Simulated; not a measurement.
# The MXene Zr₃N₂(OH)₂: bands and energy distribution curves

The MXene sheet Zr₃N₂(OH)₂, relaxed in the plane (a = 3.256 Å in the plane). On the left, the states along lines of the zone; on the right, cuts at fixed wave vector, each scaled to its own maximum. Calculated with the PBE functional (a plane-wave cutoff of 420 eV and 12 × 12 × 1 k-points). Zero is the Fermi level.

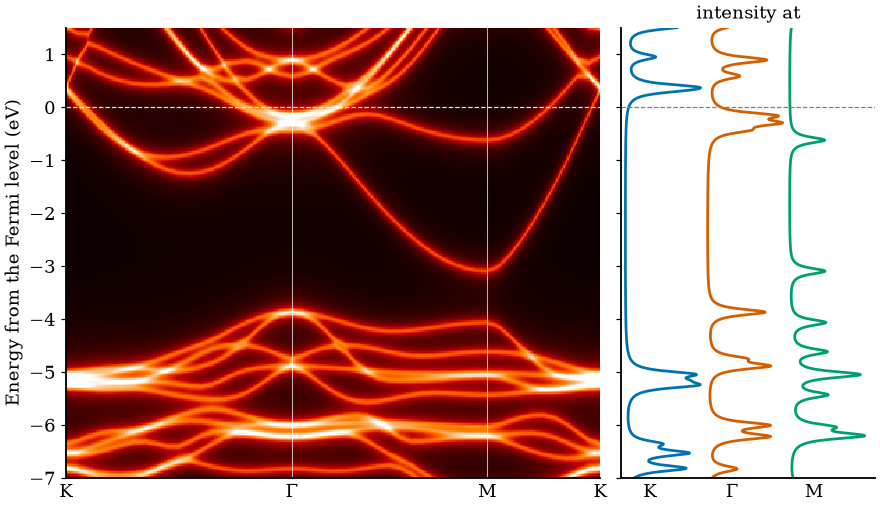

**At which energies does the curve at K peak, counting down from zero?** At −5.05, −5.24 and −6.37 eV (and deeper ones).

**Is this a metal or does it have a gap?** Bands cross the Fermi level on this path, so the sheet is a metal in this calculation.

For this picture levels are drawn 140 meV wide (full width at half height), and joined by number between the computed points, so a crossing can look like a narrow gap; bright means much weight. No photoemission matrix elements are included. Photoemission itself sees only the part below zero. The run leaves spins out, which could split the bands at the Fermi level. Spin–orbit coupling is left out.

Cost of the run (SCF, states at listed k-points, fields at the nuclei and DOS, PBE, Zr3H2N2O2, 9 atoms, k-mesh 12×12×1, cutoff 420 eV): 6.2 s of wall time on 8 threads of Arm Neoverse V1, shared host.
